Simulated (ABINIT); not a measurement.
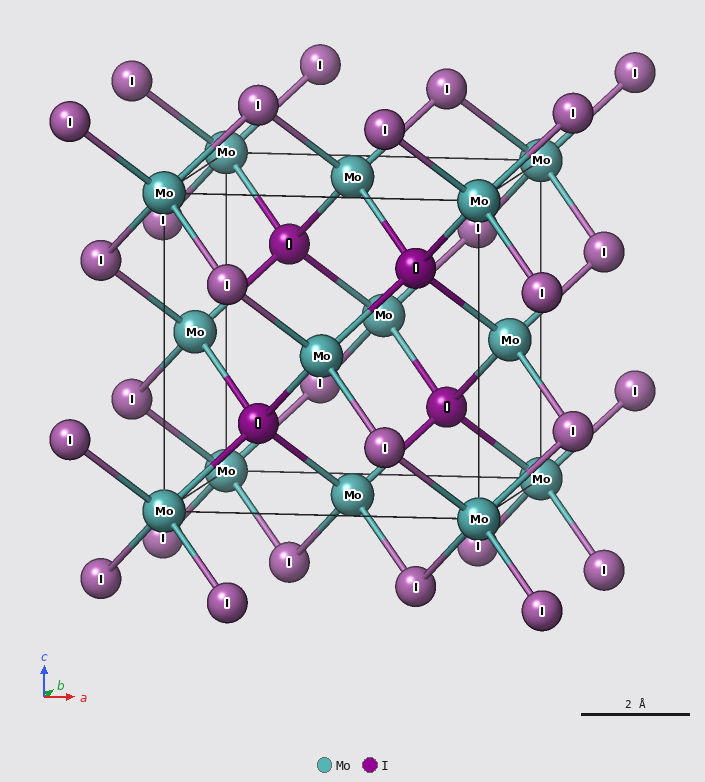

Figure 1. The input geometry (ball-and-stick view of the cell 4 times as large as that of the calculation, set on its symmetry axes, seen slightly off an axis; neighbours outside the cell are drawn fainter). An atom can appear more than once, as a periodic image.

# Phonon calculation, with input and output: MoI (part 1 of 2)

The run: phonon calculation of MoI (2 atoms in the cell). Method and program: Kohn-Sham DFT of a periodic cell, LDA, PseudoDojo NC SR LDA v0.4.1 standard, no spin polarisation (ABINIT 10.8.3).

The structure was made by swapping elements on the sites of another compound; it need not be a known phase.

### Input file
```
ndtset 2

pp_dirpath "./"
pseudos "Mo.upf, I.upf"

acell 3*1.0 Angstrom
rprim
     0.0000000000     2.9864350100     2.9864350100
     2.9864350100     0.0000000000     2.9864350100
     2.9864350100     2.9864350100     0.0000000000
ntypat 2
znucl 42 53
natom 2
typat 1 2
chkprim 0
chksymtnons 0
tolsym 1.0e-6
xred
            0.0            0.0            0.0
            3/4            3/4            3/4

ecut 40.0
ecutsm 0.5

ngkpt 6 6 6
nshiftk 1
shiftk 0.0 0.0 0.0

ixc 7

nband 19
occopt 3
tsmear 0.05 eV

nstep 80
nline 2

prteig 0
prtebands 0
prtwf 0
prtden 0
prtpot 0

kptopt1 1
tolvrs1 1.0e-15
prtwf1 1
tolwfr1 1.0e-14
nbdbuf1 4
nline1 6

rfphon2 1
rfatpol2 1 2
rfdir2 1 1 1
getwfk2 1
kptopt2 2
nqpt2 1
qpt2 0.0 0.0 0.0
tolvrs2 1.0e-6
```

### File mrgddb.in
```
merged_DDB
MoI
2
runo_DS1_DDB
runo_DS2_DDB
```

### File anaddb.abi
```
ddb_filepath "merged_DDB"
output_file "anaddb.abo"
outdata_prefix "ana"
asr 1
chneut 0
dipdip 0
dieflag 0
enunit 0
eivec 1
nph1l 1
qph1l 0.0 0.0 0.0 1.0
```

Launch command:
```bash
abinit run.abi > log 2>&1
mrgddb < mrgddb.in > mrgddb.log 2>&1
anaddb anaddb.abi > anaddb.log 2>&1
```

### Log
```
.Version 10.8.3 of ABINIT
 DATASET    1 : space group F-4 3 m (#216); Bravais cF (face-center cubic)
================================================================================
 Values of the parameters that define the memory need for DATASET  1.
     intxc =       0    ionmov =       0      iscf =       7    lmnmax =       6
     lnmax =       6     mgfft =      48  mpssoang =       3    mqgrid =    3001
     natom =       2  nloc_mem =       1    nspden =       1   nspinor =       1
    nsppol =       1      nsym =      24    n1xccc =    2501    ntypat =       2
    occopt =       3   xclevel =       1
       mpw =        4375          nfft =      110592          nkpt =          16
================================================================================
================================================================================

 DATASET    2 : space group F-4 3 m (#216); Bravais cF (face-center cubic)
================================================================================
 Values of the parameters that define the memory need for DATASET  2 (RF).
     intxc =       0      iscf =       7    lmnmax =       6     lnmax =       6
     mgfft =      48  mpssoang =       3    mqgrid =    3001     natom =       2
  nloc_mem =       1    nspden =       1   nspinor =       1    nsppol =       1
      nsym =      24    n1xccc =    2501    ntypat =       2    occopt =       3
   xclevel =       1
      nfft =      110592          nkpt =         112
================================================================================
================================================================================

--------------------------------------------------------------------------------
------------- Echo of variables that govern the present computation ------------
--------------------------------------------------------------------------------
 -outvars: echo values of preprocessed input variables --------
            acell      1.8897261259E+00  1.8897261259E+00  1.8897261259E+00 Bohr
              amu      9.59400000E+01  1.26904470E+02
          chkprim           0
      chksymtnons           0
             ecut      4.00000000E+01 Hartree
           ecutsm      5.00000000E-01 Hartree
           getwfk1          0
           getwfk2          1
                       outvar_i_n : Printing only first  50 k-points.
              ixc           7
           jdtset        1    2
                       outvar_i_n : Printing only first  50 k-points.
           kptopt1          1
           kptopt2          2
         kptrlatt        6    0    0      0    6    0      0    0    6
          kptrlen      4.78870610E+01
            natom           2
            nband1         19
            nband2         19
           nbdbuf1          4
           nbdbuf2          2
           ndtset           2
            ngfft          48      48      48
             nkpt1         16
             nkpt2        112
            nline1          6
            nline2          2
             nqpt1          0
             nqpt2          1
            nstep          80
             nsym          24
           ntypat           2
                       prtocc : prtvol=0, do not print more k-points.
           occopt           3
        optdriver1          0
        optdriver2          1
           prtden           0
        prtebands           0
           prteig           0
            prtwf1          1
            prtwf2          0
           rfphon1          0
           rfphon2          1
            rprim      0.0000000000E+00  2.9864350100E+00  2.9864350100E+00
                       2.9864350100E+00  0.0000000000E+00  2.9864350100E+00
                       2.9864350100E+00  2.9864350100E+00  0.0000000000E+00
          spgroup         216
           tolsym      1.00000000E-06
           tolvrs1     1.00000000E-15
           tolvrs2     1.00000000E-06
           tolwfr1     1.00000000E-14
           tolwfr2     0.00000000E+00
           tsmear      1.83746611E-03 Hartree
            typat      1  2
                       outvars : Printing only first  50 k-points.
           xangst      0.0000000000E+00  0.0000000000E+00  0.0000000000E+00
                       4.4796525150E+00  4.4796525150E+00  4.4796525150E+00
            xcart      0.0000000000E+00  0.0000000000E+00  0.0000000000E+00
                       8.4653163926E+00  8.4653163926E+00  8.4653163926E+00
             xred      0.0000000000E+00  0.0000000000E+00  0.0000000000E+00
                       7.5000000000E-01  7.5000000000E-01  7.5000000000E-01
            znucl       42.00000   53.00000

================================================================================

 chkinp: Checking input parameters for consistency, jdtset=   1.

 chkinp: Checking input parameters for consistency, jdtset=   2.

================================================================================
== DATASET  1 ==================================================================

--- !DatasetInfo
iteration_state: {dtset: 1, }
dimensions: {natom: 2, nkpt: 16, mband: 19, nsppol: 1, nspinor: 1, nspden: 1, mpw: 4375, }
cutoff_energies: {ecut:  40.0, pawecutdg:  -1.0, }
electrons: {nelect:   2.10000000E+01, charge:   0.00000000E+00, occopt:   3.00000000E+00, tsmear:   1.83746611E-03, }
meta: {optdriver: 0, ionmov: 0, optcell: 0, iscf: 7, paral_kgb: 0, }
...

 Exchange-correlation functional for the present dataset will be:
  LDA: Perdew-Wang 92 LSD fit to Ceperley-Alder data - ixc=7
  J.P.Perdew and Y.Wang, PRB 45, 13244 (1992)

 Real(R)+Recip(G) space primitive vectors, cartesian coordinates (Bohr,Bohr^-1):
 R(1)=  0.0000000  5.6435443  5.6435443  G(1)= -0.0885968  0.0885968  0.0885968
 R(2)=  5.6435443  0.0000000  5.6435443  G(2)=  0.0885968 -0.0885968  0.0885968
 R(3)=  5.6435443  5.6435443  0.0000000  G(3)=  0.0885968  0.0885968 -0.0885968
 Unit cell volume ucvol=  3.5948916E+02 bohr^3
 Angles (23,13,12)=  6.00000000E+01  6.00000000E+01  6.00000000E+01 degrees

 getcut: wavevector=  0.0000  0.0000  0.0000  ngfft=  48  48  48
         ecut(hartree)=     40.000   => boxcut(ratio)=   2.11241

--- Pseudopotential description ------------------------------------------------
- pspini: atom type   1  psp file is ./Mo.upf
  42.00000  14.00000  180309                  znucl, zion, pspdat
12 -1012 2 -1 1602                            pspcod,pspxc,lmax,lloc,mmax
     nproj     2     2     2

- pspini: atom type   2  psp file is ./I.upf
  53.00000   7.00000  180309                  znucl, zion, pspdat
12 -1012 2 -1 1182                            pspcod,pspxc,lmax,lloc,mmax
     nproj     2     2     2

   6.94260114E+02                                ecore*ucvol(ha*bohr**3)
--------------------------------------------------------------------------------

================================================================================

--- !BeginCycle
iteration_state: {dtset: 1, }
solver: {iscf: 7, nstep: 80, nline: 6, wfoptalg: 0, }
tolerances: {tolwfr: 1.00E-14, tolvrs: 1.00E-15, }
...

     iter   Etot(hartree)      deltaE(h)  residm     vres2
 ETOT  1  -83.255022880593    -8.326E+01 2.968E-02 1.790E+01
 ETOT  2  -83.279534931443    -2.451E-02 4.150E-07 1.016E+01
 ETOT  3  -83.280570168361    -1.035E-03 2.851E-05 2.672E+00
 ETOT  4  -83.280889370927    -3.192E-04 3.734E-06 4.401E-03
 ETOT  5  -83.280889770163    -3.992E-07 5.480E-09 7.058E-05
 ETOT  6  -83.280889773024    -2.861E-09 1.035E-10 2.811E-06
 ETOT  7  -83.280889773170    -1.455E-10 6.210E-12 2.236E-08
 ETOT  8  -83.280889773176    -6.452E-12 6.071E-14 7.260E-10
 ETOT  9  -83.280889773176    -4.547E-13 7.189E-15 4.288E-11
 ETOT 10  -83.280889773172     4.206E-12 6.669E-15 2.573E-13
 ETOT 11  -83.280889773176    -3.595E-12 6.577E-15 6.630E-15
 ETOT 12  -83.280889773174     2.174E-12 6.575E-15 3.697E-17

 At SCF step   12  max residual=  6.58E-15 < tolwfr=  1.00E-14 AND vres2   =  3.70E-17 < tolvrs=  1.00E-15 =>converged.

 Cartesian components of stress tensor (hartree/bohr^3)
  sigma(1 1)=  6.65935736E-06  sigma(3 2)=  0.00000000E+00
  sigma(2 2)=  6.65935736E-06  sigma(3 1)=  0.00000000E+00
  sigma(3 3)=  6.65935736E-06  sigma(2 1)=  0.00000000E+00

--- !ResultsGS
iteration_state: {dtset: 1, }
comment   : Summary of ground state results
lattice_vectors:
- [  0.0000000,   5.6435443,   5.6435443, ]
- [  5.6435443,   0.0000000,   5.6435443, ]
- [  5.6435443,   5.6435443,   0.0000000, ]
lattice_lengths: [   7.98118,    7.98118,    7.98118, ]
lattice_angles: [ 60.000,  60.000,  60.000, ] # degrees, (23, 13, 12)
lattice_volume:   3.5948916E+02
convergence: {deltae:  2.174E-12, res2:  3.697E-17, residm:  6.575E-15, diffor: null, }
etotal    :  -8.32808898E+01
entropy   :   0.00000000E+00
fermie    :   2.87302131E-01
cartesian_stress_tensor: # hartree/bohr^3
- [  6.65935736E-06,   0.00000000E+00,   0.00000000E+00, ]
- [  0.00000000E+00,   6.65935736E-06,   0.00000000E+00, ]
- [  0.00000000E+00,   0.00000000E+00,   6.65935736E-06, ]
pressure_GPa:  -1.9593E-01
xred      :
- [  0.0000E+00,   0.0000E+00,   0.0000E+00, Mo]
- [  7.5000E-01,   7.5000E-01,   7.5000E-01,  I]
cartesian_forces: # hartree/bohr
- [ -5.24179178E-32,   5.24179178E-32,  -5.24179178E-32, ]
- [  5.24179178E-32,  -5.24179178E-32,   5.24179178E-32, ]
force_length_stats: {min:   9.07904969E-32, max:   9.07904969E-32, mean:   9.07904969E-32, }
...

 Integrated electronic density in atomic spheres:
 ------------------------------------------------
 Atom  Sphere_radius  Integrated_density
    1        2.00000         10.65909992
    2        2.00000          2.86159576
================================================================================

 ----iterations are completed or convergence reached----

 Mean square residual over all n,k,spin=   26.936E-16; max=  65.752E-16
 reduced coordinates (array xred) for    2 atoms
       0.000000000000      0.000000000000      0.000000000000
       0.750000000000      0.750000000000      0.750000000000
 rms dE/dt=  4.8308E-31; max dE/dt=  0.0000E+00; dE/dt below (all hartree)
    1       0.000000000000      0.000000000000      0.000000000000
    2       0.000000000000     -0.000000000000      0.000000000000

 cartesian coordinates (angstrom) at end:
    1      0.00000000000000     0.00000000000000     0.00000000000000
    2      4.47965251500000     4.47965251500000     4.47965251500000

 cartesian forces (hartree/bohr) at end:
    1     -0.00000000000000     0.00000000000000    -0.00000000000000
    2      0.00000000000000    -0.00000000000000     0.00000000000000
 frms,max,avg= 5.2417918E-32 5.2417918E-32   0.000E+00  0.000E+00  0.000E+00 h/b

 cartesian forces (eV/Angstrom) at end:
    1     -0.00000000000000     0.00000000000000    -0.00000000000000
    2      0.00000000000000    -0.00000000000000     0.00000000000000
 frms,max,avg= 2.6954377E-30 2.6954377E-30   0.000E+00  0.000E+00  0.000E+00 e/A
 length scales=  1.889726125908  1.889726125908  1.889726125908 bohr
              =  1.000000000000  1.000000000000  1.000000000000 angstroms
 Fermi (or HOMO) energy (hartree) =   0.28730   Average Vxc (hartree)=  -0.38236
 Eigenvalues (hartree) for nkpt=  16  k points:
 kpt#   1, nband= 19, wtk=  0.00463, kpt=  0.0000  0.0000  0.0000 (reduced coord)
  -1.92819   -0.98138   -0.98138   -0.98138   -0.28307    0.08902    0.08902    0.08902
   0.26631    0.26631    0.32004    0.41125    0.41125    0.41125    0.50563    0.50563
   0.50563    0.65282    0.69445
      occupation numbers for kpt#   1
   2.00000    2.00000    2.00000    2.00000    2.00000    2.00000    2.00000    2.00000
   1.99998    1.99998    0.00000    0.00000    0.00000    0.00000    0.00000    0.00000
   0.00000    0.00000    0.00000
 prteigrs : prtvol=0 or 1, do not print more k-points.
```

Timing: the LDA phonon run behind this needed 5.3 min (wall time) on one thread of Arm Neoverse V2. The host was shared, so the time is rough.
